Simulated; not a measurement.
# K4Ag: what a guessed cell relaxes into, part 2 of 3

The task: take a trial cell of K4Ag to zero force and stress.

DFT PBE, scalar-relativistic, plane waves, PAW.

**3. A loose first relaxation**

The input, input.yaml:

```yaml
crystal:
  lattice:
    - [5.7753247, 0.0, 0.0]
    - [0.0, 5.7753247, 0.0]
    - [0.0, 0.0, 5.7753247]
  atoms:
    - { symbol: K, position: [0.5, 0.0, 0.0] }
    - { symbol: K, position: [0.0, 0.5, 0.0] }
    - { symbol: K, position: [0.0, 0.0, 0.5] }
    - { symbol: K, position: [0.0, 0.0, 0.0] }
    - { symbol: Ag, position: [0.5, 0.5, 0.5] }
basis:
  ecutwfc: 420
kpoints:
  mp_grid: { grid: [4, 4, 4] }
hamiltonian:
  xc: pbe
scf:
  occupations: { method: gaussian, width: 0.1 }
  lower_state_search: "off"
output:
  forces: true
  stress: true
  eigenvalues: true
relax:
  adjacent_minimum: "off"
  f_tol: 0.04
  max_steps: 70
  cell: { stress_tol: 0.4 }
```

On the command line:

```sh
$ dft run input.yaml --threads 1 --pin off --max-ram 2048MiB --backend cpu --events-out ev --progress --plain --runs-dir out
```

Standard output:

```text
Warning: RAYON_NUM_THREADS=1 ignored (pool sized by the plan → 1); use --threads N
Engine: dft, aarch64-unknown-linux-gnu
Pseudopotentials: kind: paw
Pseudopotential: K, paw, valence charge 9, recommended cutoff 420 eV (normal), K.paw
Pseudopotential: Ag, paw, valence charge 19, recommended cutoff 420 eV (normal), Ag.paw
Functional definition: PBE
  parameter kappa = 0.804
  parameter beta = 0.06672455060314922
  exchange = pbe_x(kappa = kappa, mu = beta*pi^2/3)
  correlation = pbe_c(beta = beta)
Crystal: 5 atoms, lattice volume = 192.632 Å³
Basis set: ecut = 420 eV, 3791 PW (Γ), exchange–correlation on 80×80×80 points (8 copies of the dense FFT grid, shifted against one another)
Bands: 33, of which v1, the nominal top of the filled ones, is band 28 counted from 1 (27 counted from 0)
Symmetry: 48 space group operations
Space group: Pm-3m (ITA 221), of the structure as read, at distance tolerance 5.8e-5 Å
k-points: 10 of 64
Non-local potential: K, projectors of the file, l = 0: 3, l = 1: 2, l = 2: 2
Non-local potential: Ag, projectors of the file, l = 0: 3, l = 1: 2, l = 2: 2, l = 3: 1
PAW form: soft (Blöchl's): semilocal exchange-correlation on the pseudo side does not see the compensation charge
PAW one-centre angular grid: K, 110 points (default); XC on 64 Gauss nodes
PAW one-centre angular grid: Ag, 590 points (default); XC on 64 Gauss nodes
Initial density: superposition of atomic densities (neutral atoms: chi_scale 0, normalization atom), corrected by the library's trained network
Initial wavefunctions: pseudopotential atomic-orbital guess
Functional: x = pbe(κ = 0.804, μ = 0.2195149727645171), c = pbe(β = 0.06672455060314922)
SCF iter   1: F=—  HF=-13737.058527 eV  |F-HF|=—  |Δ(HF+E_count)|=         —  Δρ=4.38e-3  dr2=1.70e-1  ethr=1.77e-3  ⟨swp⟩=8.1  Hψ=1447  notcnv=0
preconditioner: auto → Resta (q_TF=auto, 2.214 Å⁻¹)  ε∞=7.5  [insulator: Δε(μ)=0.120 eV  Ē_g=4.074 eV  σ=0.100 eV  W_gap=0.57  n_scr=32 (ndim 8)  ℏωp=10.4 eV  f_vac=0.000  D(μ)=5.31/eV (n_scr^D=32)  ε∞_Penn≈7.5]
SCF iter   2: F=—  HF=-13737.024329 eV  |F-HF|=—  |Δ(HF+E_count)|=   3.42e-2  Δρ=2.44e-3  dr2=6.06e-2  ethr=3.09e-4  ⟨swp⟩=2.0  Hψ=446  notcnv=0  defer=1
SCF iter   3: F=—  HF=-13737.004720 eV  |F-HF|=—  |Δ(HF+E_count)|=   1.96e-2  Δρ=1.14e-3  dr2=2.62e-3  ethr=1.10e-4  ⟨swp⟩=2.9  Hψ=586  notcnv=0  defer=1
SCF iter   4: F=—  HF=-13737.004216 eV  |F-HF|=—  |Δ(HF+E_count)|=   5.03e-4  Δρ=5.52e-4  dr2=7.09e-4  ethr=4.77e-6  ⟨swp⟩=2.0  Hψ=601  notcnv=0  defer=1
SCF iter   5: F=—  HF=-13737.004059 eV  |F-HF|=—  |Δ(HF+E_count)|=   1.57e-4  Δρ=9.52e-5  dr2=3.73e-5  ethr=1.29e-6  ⟨swp⟩=2.0  Hψ=579  notcnv=0  defer=1
SCF iter   6: F=—  HF=-13737.003826 eV  |F-HF|=—  |Δ(HF+E_count)|=   2.33e-4  Δρ=2.24e-5  dr2=2.09e-6  ethr=6.78e-8  ⟨swp⟩=2.0  Hψ=567  notcnv=0  defer=3
SCF iter   7: F=-13737.003826 eV  HF=-13737.003826 eV  |F-HF|=3.21e-8  |Δ(HF+E_count)|=   1.70e-7  Δρ=4.88e-6  dr2=5.50e-8  ethr=1.82e-10  ⟨swp⟩=6.0  Hψ=1460  notcnv=0
SCF 1 converged in 7 iterations: F = -13737.003826 eV  dr2 = 5.50e-8
relax step   1: F+E_penalty+E_count = -13737.00382623 eV  Δ(F+E_penalty+E_count) = +0.000e0 eV  max|allowed force component| = 7.428e-28 eV/Å  Δτ_max = 0.0000 Å  P = +5.482 GPa  Ω = 192.632 Å³  (7 SCF iters, dr2 threshold 1.00e-7 eV, accepted)
Crystal: 5 atoms, lattice volume = 221.722 Å³
Basis set: ecut = 420 eV, 4385 PW (Γ), exchange–correlation on 80×80×80 points (8 copies of the dense FFT grid, shifted against one another)
Initial density: handed on by an earlier stage of this run
Initial wavefunctions: those handed on with the density
iter 1 solved again at ethr=6.21e-4 eV; its pass at ethr=3.10e-3 eV (dr2=3.42e-1 eV) is discarded
SCF iter   1: F=—  HF=-13737.932521 eV  |F-HF|=—  |Δ(HF+E_count)|=         —  Δρ=8.76e-3  dr2=3.61e-1  ethr=6.21e-4  ⟨swp⟩=1.0  Hψ=1605  notcnv=0
preconditioner: auto → Kerker (q_TF=auto, 2.163 Å⁻¹)  [metal: Δε(μ)=0.090 eV  Ē_g=4.417 eV  σ=0.100 eV  W_gap=0.47  n_scr=32 (ndim 8)  ℏωp=9.7 eV  f_vac=0.000  D(μ)=4.96/eV (n_scr^D=26)]
SCF iter   2: F=—  HF=-13737.849578 eV  |F-HF|=—  |Δ(HF+E_count)|=   8.29e-2  Δρ=3.52e-3  dr2=5.80e-2  ethr=6.21e-4  ⟨swp⟩=2.1  Hψ=422  notcnv=0
SCF iter   3: F=—  HF=-13737.835977 eV  |F-HF|=—  |Δ(HF+E_count)|=   1.36e-2  Δρ=1.71e-3  dr2=1.60e-2  ethr=1.06e-4  ⟨swp⟩=1.7  Hψ=419  notcnv=0  defer=1
SCF iter   4: F=—  HF=-13737.832646 eV  |F-HF|=—  |Δ(HF+E_count)|=   3.33e-3  Δρ=5.32e-4  dr2=1.32e-3  ethr=2.90e-5  ⟨swp⟩=2.0  Hψ=398  notcnv=0  defer=1
SCF iter   5: F=—  HF=-13737.832644 eV  |F-HF|=—  |Δ(HF+E_count)|=   1.46e-6  Δρ=2.89e-4  dr2=3.17e-4  ethr=2.41e-6  ⟨swp⟩=2.0  Hψ=401  notcnv=0  defer=1
SCF iter   6: F=—  HF=-13737.832188 eV  |F-HF|=—  |Δ(HF+E_count)|=   4.56e-4  Δρ=9.93e-5  dr2=4.74e-5  ethr=5.77e-7  ⟨swp⟩=2.0  Hψ=400  notcnv=0  defer=1
SCF iter   7: F=—  HF=-13737.832181 eV  |F-HF|=—  |Δ(HF+E_count)|=   7.58e-6  Δρ=2.10e-5  dr2=2.36e-6  ethr=8.62e-8  ⟨swp⟩=2.0  Hψ=422  notcnv=0  defer=1
SCF iter   8: F=-13737.832181 eV  HF=-13737.832181 eV  |F-HF|=1.18e-9  |Δ(HF+E_count)|=   3.04e-8  Δρ=4.86e-6  dr2=9.85e-8  ethr=9.09e-10  ⟨swp⟩=8.0  Hψ=1414  notcnv=0
SCF 2 converged in 8 iterations: F = -13737.832181 eV  dr2 = 9.85e-8
relax step   2: F+E_penalty+E_count = -13737.83218062 eV  Δ(F+E_penalty+E_count) = -8.284e-1 eV  max|allowed force component| = 3.240e-29 eV/Å  Δτ_max = 0.0000 Å  P = +3.699 GPa  Ω = 221.722 Å³  energy of the carried Pulay correction = -1.509e-3 eV  (8 SCF iters, dr2 threshold 5.00e-7 eV, accepted)
Crystal: 5 atoms, lattice volume = 254.125 Å³
Basis set: ecut = 420 eV, 4945 PW (Γ), exchange–correlation on 80×80×80 points (8 copies of the dense FFT grid, shifted against one another)
iter 1 solved again at ethr=5.68e-4 eV; its pass at ethr=3.10e-3 eV (dr2=3.12e-1 eV) is discarded
SCF iter   1: F=—  HF=-13738.513540 eV  |F-HF|=—  |Δ(HF+E_count)|=         —  Δρ=7.15e-3  dr2=3.30e-1  ethr=5.68e-4  ⟨swp⟩=1.0  Hψ=1579  notcnv=0
preconditioner: auto → Resta (q_TF=auto, 2.114 Å⁻¹)  ε∞=5.2  [insulator: Δε(μ)=0.117 eV  Ē_g=4.380 eV  σ=0.100 eV  W_gap=0.59  n_scr=32 (ndim 8)  ℏωp=9.0 eV  f_vac=0.000  D(μ)=4.76/eV (n_scr^D=26)  ε∞_Penn≈5.2]
SCF iter   2: F=—  HF=-13738.428912 eV  |F-HF|=—  |Δ(HF+E_count)|=   8.46e-2  Δρ=3.11e-3  dr2=3.06e-2  ethr=5.68e-4  ⟨swp⟩=2.1  Hψ=457  notcnv=0
SCF iter   3: F=—  HF=-13738.419917 eV  |F-HF|=—  |Δ(HF+E_count)|=   8.99e-3  Δρ=1.16e-3  dr2=7.81e-3  ethr=5.56e-5  ⟨swp⟩=1.4  Hψ=444  notcnv=0
SCF iter   4: F=—  HF=-13738.417793 eV  |F-HF|=—  |Δ(HF+E_count)|=   2.12e-3  Δρ=2.20e-4  dr2=3.39e-4  ethr=1.42e-5  ⟨swp⟩=2.0  Hψ=401  notcnv=0
SCF iter   5: F=—  HF=-13738.417915 eV  |F-HF|=—  |Δ(HF+E_count)|=   1.22e-4  Δρ=6.06e-5  dr2=3.06e-5  ethr=6.16e-7  ⟨swp⟩=2.4  Hψ=486  notcnv=0
SCF iter   6: F=—  HF=-13738.417911 eV  |F-HF|=—  |Δ(HF+E_count)|=   4.03e-6  Δρ=1.55e-5  dr2=5.36e-7  ethr=5.57e-8  ⟨swp⟩=2.0  Hψ=400  notcnv=0
SCF iter   7: F=-13738.417912 eV  HF=-13738.417912 eV  |F-HF|=3.87e-8  |Δ(HF+E_count)|=   3.68e-7  Δρ=3.81e-6  dr2=6.12e-8  ethr=9.09e-10  ⟨swp⟩=7.0  Hψ=1374  notcnv=0
SCF 3 converged in 7 iterations: F = -13738.417912 eV  dr2 = 6.12e-8
relax step   3: F+E_penalty+E_count = -13738.41791163 eV  Δ(F+E_penalty+E_count) = -5.857e-1 eV  max|allowed force component| = 1.841e-29 eV/Å  Δτ_max = 0.0000 Å  P = +2.199 GPa  Ω = 254.125 Å³  energy of the carried Pulay correction = -2.961e-3 eV  (7 SCF iters, dr2 threshold 5.00e-7 eV, accepted)
[... 11 lines left out ...]
relax step   4: F+E_penalty+E_count = -13738.76196090 eV  Δ(F+E_penalty+E_count) = -3.440e-1 eV  max|allowed force component| = 2.724e-29 eV/Å  Δτ_max = 0.0000 Å  P = +0.963 GPa  Ω = 289.541 Å³  energy of the carried Pulay correction = -4.330e-3 eV  (6 SCF iters, dr2 threshold 5.00e-7 eV, accepted)
[... 13 lines left out ...]
relax step   5: F+E_penalty+E_count = -13738.84218240 eV  Δ(F+E_penalty+E_count) = -8.022e-2 eV  max|allowed force component| = 2.661e-29 eV/Å  Δτ_max = 0.0000 Å  P = -0.252 GPa  Ω = 324.712 Å³  energy of the carried Pulay correction = -5.509e-3 eV  (8 SCF iters, dr2 threshold 5.00e-7 eV, accepted)
[... 13 lines left out ...]
relax step   6: F+E_penalty+E_count = -13739.02777197 eV  Δ(F+E_penalty+E_count) = -1.856e-1 eV  max|allowed force component| = 8.355e-30 eV/Å  Δτ_max = 0.0000 Å  P = +0.731 GPa  Ω = 324.712 Å³  stress off target by 7.31e-1 GPa  SCF on the basis re-selected at this cell (its energy is not comparable with the rows above)  (8 SCF iters)
[... 13 lines left out ...]
relax step   7: F+E_penalty+E_count = -13739.11487562 eV  Δ(F+E_penalty+E_count) = -8.710e-2 eV  max|allowed force component| = 1.672e-29 eV/Å  Δτ_max = 0.0000 Å  P = +0.459 GPa  Ω = 348.618 Å³  energy of the carried Pulay correction = -7.091e-4 eV  (7 SCF iters, dr2 threshold 5.00e-7 eV, accepted)
[... 13 lines left out ...]
relax step   8: F+E_penalty+E_count = -13739.18901935 eV  Δ(F+E_penalty+E_count) = -7.414e-2 eV  max|allowed force component| = 2.223e-28 eV/Å  Δτ_max = 0.0000 Å  P = +0.121 GPa  Ω = 392.152 Å³  energy of the carried Pulay correction = -1.986e-3 eV  (8 SCF iters, dr2 threshold 5.00e-7 eV, accepted)
[... 14 lines left out ...]
relax step   9: F+E_penalty+E_count = -13739.19600385 eV  Δ(F+E_penalty+E_count) = -6.985e-3 eV  max|allowed force component| = 1.996e-28 eV/Å  Δτ_max = 0.0000 Å  P = +0.013 GPa  Ω = 410.431 Å³  energy of the carried Pulay correction = -2.513e-3 eV  (9 SCF iters, accepted)
Basis set: ecut = 420 eV, 8121 PW (Γ), exchange–correlation on 100×100×100 points (8 copies of the dense FFT grid, shifted against one another)
iter 1 solved again at ethr=1.18e-7 eV; its pass at ethr=3.10e-3 eV (dr2=6.50e-5 eV) is discarded
SCF iter   1: F=—  HF=-13739.190647 eV  |F-HF|=—  |Δ(HF+E_count)|=         —  Δρ=1.97e-4  dr2=1.91e-5  ethr=1.18e-7  ⟨swp⟩=5.0  Hψ=2476  notcnv=0
preconditioner: auto → LDOS  [metal: Δε(μ)=0.033 eV  Ē_g=3.490 eV  σ=0.100 eV  W_gap=0.18  n_scr=56 (ndim 8)  ℏωp=7.1 eV  f_vac=0.108  D(μ)=6.14/eV (n_scr^D=26)  β→1.0]
SCF iter   2: F=—  HF=-13739.199039 eV  |F-HF|=—  |Δ(HF+E_count)|=   8.39e-3  Δρ=4.34e-5  dr2=1.29e-5  ethr=3.47e-8  ⟨swp⟩=3.1  Hψ=527  notcnv=0
SCF iter   3: F=—  HF=-13739.199019 eV  |F-HF|=—  |Δ(HF+E_count)|=   2.00e-5  Δρ=2.75e-5  dr2=2.60e-6  ethr=2.35e-8  ⟨swp⟩=2.0  Hψ=598  notcnv=0
SCF iter   4: F=—  HF=-13739.198615 eV  |F-HF|=—  |Δ(HF+E_count)|=   4.04e-4  Δρ=1.41e-5  dr2=1.09e-6  ethr=4.73e-9  ⟨swp⟩=2.0  Hψ=594  notcnv=0
SCF iter   5: F=—  HF=-13739.198640 eV  |F-HF|=—  |Δ(HF+E_count)|=   2.51e-5  Δρ=3.62e-6  dr2=5.52e-8  ethr=1.98e-9  ⟨swp⟩=2.0  Hψ=412  notcnv=0
SCF iter   6: F=—  HF=-13739.198641 eV  |F-HF|=—  |Δ(HF+E_count)|=   4.48e-7  Δρ=1.04e-6  dr2=9.19e-9  ethr=1.00e-10  ⟨swp⟩=2.0  Hψ=559  notcnv=0
SCF iter   7: F=-13739.198641 eV  HF=-13739.198641 eV  |F-HF|=2.91e-11  |Δ(HF+E_count)|=   8.38e-8  Δρ=3.74e-7  dr2=2.83e-9  ethr=5.82e-12  ⟨swp⟩=5.6  Hψ=1056  notcnv=0
SCF 10 converged in 7 iterations: F = -13739.198641 eV  dr2 = 2.83e-9
relax step  10: F+E_penalty+E_count = -13739.19864096 eV  Δ(F+E_penalty+E_count) = -2.637e-3 eV  max|allowed force component| = 1.358e-28 eV/Å  Δτ_max = 0.0000 Å  P = +0.026 GPa  Ω = 410.431 Å³  stress off target by 2.58e-2 GPa  SCF on the basis re-selected at this cell (its energy is not comparable with the rows above)  (7 SCF iters)
basis re-selected at this cell: Δ(F+E_penalty+E_count) = -2.637e-3 eV, ΔP = +0.013 GPa vs the last step (what re-selecting the basis moved, of the pressure what is left beyond the Pulay correction that the steps carried, after the strain that the cell walked since its last selection, with what the two solves' SCF thresholds leave and, on support functions, any second-order correction that the steps lacked; it is no measure of the basis error at this ecutwfc). The dense FFT grid was sized anew with the basis: this SCF ran on 50×50×50 points, the steps before it on 48×48×48, so part of this shift can come from that change (see relax.cell in the input reference). This SCF's stress stands 2.58e-2 GPa from its target on what of the cell is left free (relax.cell.stress_tol is 4.00e-1 GPa) and its largest allowed force component is 1.36e-28 eV/Å (relax.f_tol is 4.00e-2 eV/Å): within both
SCF converged after 7 iterations
Free energy (F): -13739.198641 eV
Harris-Foulkes:  -13739.198641 eV  (|F-HF|=2.91e-11)
Internal energy: -13739.168027 eV  (E = F + TS)
E sigma→0 (E₀):  -13739.183334 eV
Entropy (-TS):   -0.030614 eV (-6.123 meV/atom)
Fermi energy:    1.370332 eV
--- Per-component energies (eV) ---
  E_band       = -1119.882806
  E_kinetic    = 1536.627974
  E_local      = -7851.336959  (includes V_loc(G=0)·N_el)
  E_nonlocal   = 134.089689
  E_hartree    = 3237.960238
  E_xc         = -717.318485
  E_vxc        = -883.285226  (∫ρ·V_xc dr)
  E_paw        = -7032.061852  (= ΣΔE_a)
  E_vpaw       = -531.901336  (= ΣTr[D̂ρ^β])
  E_aug_tail   = 0.000301  (compensation charges beyond the density's cutoff)
  E_ewald      = -3047.128933
  E_smearing   = -0.030614  (= −TS)
  E_closure    = -0.000000  (closes the sum)
  Σ components = -13739.198641   (vs F -13739.198641, Δ=0.00e0)
--- Forces (eV/Å), atoms counted from 1 ---
  atom   1  K     -0.00000000     0.00000000     0.00000000
  atom   2  K     -0.00000000     0.00000000     0.00000000
  atom   3  K      0.00000000     0.00000000    -0.00000000
  atom   4  K      0.00000000    -0.00000000     0.00000000
  atom   5  Ag     0.00000000     0.00000000    -0.00000000
  max |Σ_I F_I| component: 1.63e-28 eV/Å
--- Stress (GPa, compression-positive) ---
        0.025838      -0.000000      -0.000000
       -0.000000       0.025838      -0.000000
       -0.000000      -0.000000       0.025838
  P = ⅓ Tr σ = 0.0258 GPa (0.258 kbar)
--- Band table (eV; the first three rows and the last of 10) ---
  k-point 0: bands = ["-89.4715", "-52.9766", "-52.9766", "-52.9766", "-31.3854", "-31.3175", "-31.3175", "-31.3108", "-15.0241", "-15.0241", "-15.0241", "-14.7704", "-14.7704", "-14.7704", "-14.7684", "-14.7684", "-14.7684", "-14.7076", "-14.7076", "-14.7076", "-1.8768", "-1.8768", "-1.8755", "-1.8755", "-1.8755", "-0.7603", "0.9595", "2.2591", "2.2591", "2.2591", "2.3911", "2.3911", "2.9700"]
  k-point 1: bands = ["-89.4715", "-52.9766", "-52.9766", "-52.9766", "-31.3842", "-31.3176", "-31.3175", "-31.3119", "-15.0235", "-15.0235", "-14.9812", "-14.7764", "-14.7701", "-14.7701", "-14.7687", "-14.7687", "-14.7684", "-14.7474", "-14.7082", "-14.7082", "-1.8764", "-1.8760", "-1.8760", "-1.8753", "-1.8748", "-0.5787", "0.6412", "1.8144", "2.3485", "2.3485", "2.5482", "2.8526", "2.8526"]
  k-point 2: bands = ["-89.4715", "-52.9766", "-52.9766", "-52.9766", "-31.3831", "-31.3178", "-31.3175", "-31.3129", "-15.0230", "-15.0230", "-14.8958", "-14.8476", "-14.7694", "-14.7694", "-14.7693", "-14.7693", "-14.7685", "-14.7645", "-14.7089", "-14.7089", "-1.8764", "-1.8764", "-1.8760", "-1.8752", "-1.8729", "-0.1062", "-0.0174", "1.9898", "2.5620", "2.5620", "2.6088", "2.6088", "2.6931"]
  k-point 9: bands = ["-89.4715", "-52.9766", "-52.9766", "-52.9766", "-31.3781", "-31.3178", "-31.3178", "-31.3178", "-14.8903", "-14.8903", "-14.8903", "-14.8584", "-14.8422", "-14.8422", "-14.7747", "-14.7747", "-14.7747", "-14.7641", "-14.7641", "-14.7641", "-1.8793", "-1.8793", "-1.8793", "-1.8703", "-1.8703", "0.4974", "1.0032", "1.4094", "1.4094", "1.4094", "1.9231", "1.9231", "1.9231"]
--- Relaxed structure (8 steps of the walk, 8 accepted, 2 SCFs on fresh bases) ---
  F+E_penalty+E_count = -13739.19864096 eV   max|allowed force component| = 1.358e-28 eV/Å   (the final SCF, on the basis selected at the relaxed cell)
  cell:  # Å, volume = 410.4313 Å³
    - [7.431562629455971, 6.0987781572262464e-33, 2.5679065925163156e-34]
    - [4.301243542464827e-33, 7.431562629455971, 8.9876730738071e-34]
    - [-1.2839532962581595e-34, 3.851859888774471e-34, 7.431562629455971]
  atoms:
    - { symbol: K, position: [0.49999999999999994, 3.412567105976349e-34, 6.669512259258642e-35] }
    - { symbol: K, position: [-1.1154759253584793e-33, 0.49999999999999994, 6.669512259243473e-35] }
    - { symbol: K, position: [-7.82000312396119e-34, -1.256091475492461e-34, 0.49999999999999994] }
    - { symbol: K, position: [1.6968350772874186e-33, 9.670792775902537e-35, 4.446341506188569e-35] }
    - { symbol: Ag, position: [0.49999999999999994, 0.49999999999999994, 0.49999999999999994] }
```

It took 50 s on 1 thread of Arm Neoverse V2, shared host; peak memory 0.53 GiB.

Step by step:

| step | energy from step 1 (eV/cell) | largest force component (eV/Å) | pressure (GPa) | volume (Å³) |
| --- | --- | --- | --- | --- |
| 1 | 0.0000 | 0.0000 | 5.48 | 192.63 |
| 2 | -0.8284 | 0.0000 | 3.70 | 221.72 |
| 3 | -1.4141 | 0.0000 | 2.20 | 254.13 |
| 4 | -1.7581 | 0.0000 | 0.96 | 289.54 |
| 5 | -1.8384 | 0.0000 | -0.25 | 324.71 |
| 6 | -2.0239 | 0.0000 | 0.73 | 324.71 |
| 7 | -2.1110 | 0.0000 | 0.46 | 348.62 |
| 8 | -2.1852 | 0.0000 | 0.12 | 392.15 |
| 9 | -2.1922 | 0.0000 | 0.01 | 410.43 |
| 10 | -2.1948 | 0.0000 | 0.03 | 410.43 |

Step 1 is the start. Steps 6, 10 each repeat the geometry before them on a plane-wave basis chosen anew, so the energy can jump there without any move.

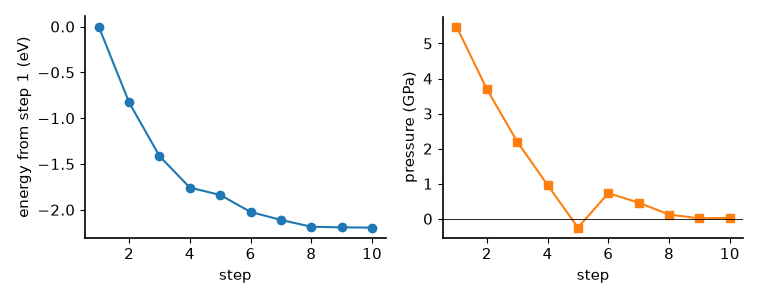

Energy and pressure along the relaxation.

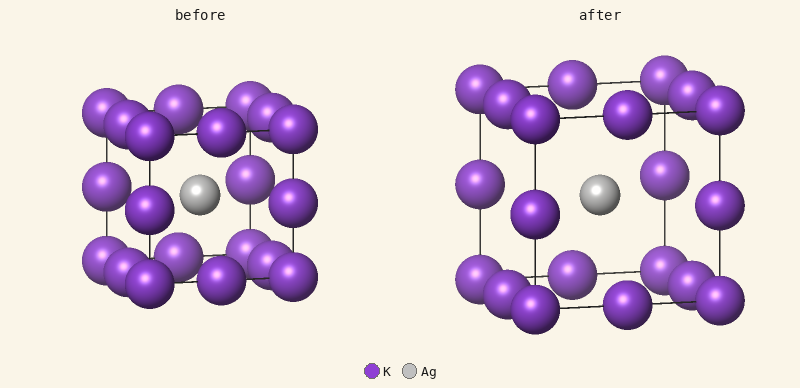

Before and after, at one scale.

|  | before | after | change |
| --- | --- | --- | --- |
| a (Å) | 5.775 | 7.432 | +28.7 % |
| b (Å) | 5.775 | 7.432 | +28.7 % |
| c (Å) | 5.775 | 7.432 | +28.7 % |
| volume (Å³/atom) | 38.53 | 82.09 | +113.1 % |
| shortest distance (Å) | 2.888 | 3.716 | +28.7 % |
| space group (0.01 Å) | Pm-3m | Pm-3m | same |

Forces and stress were held to the start's 48 operations: a distortion of lower symmetry was not tested.

(Part 2 of 3 ends here.)
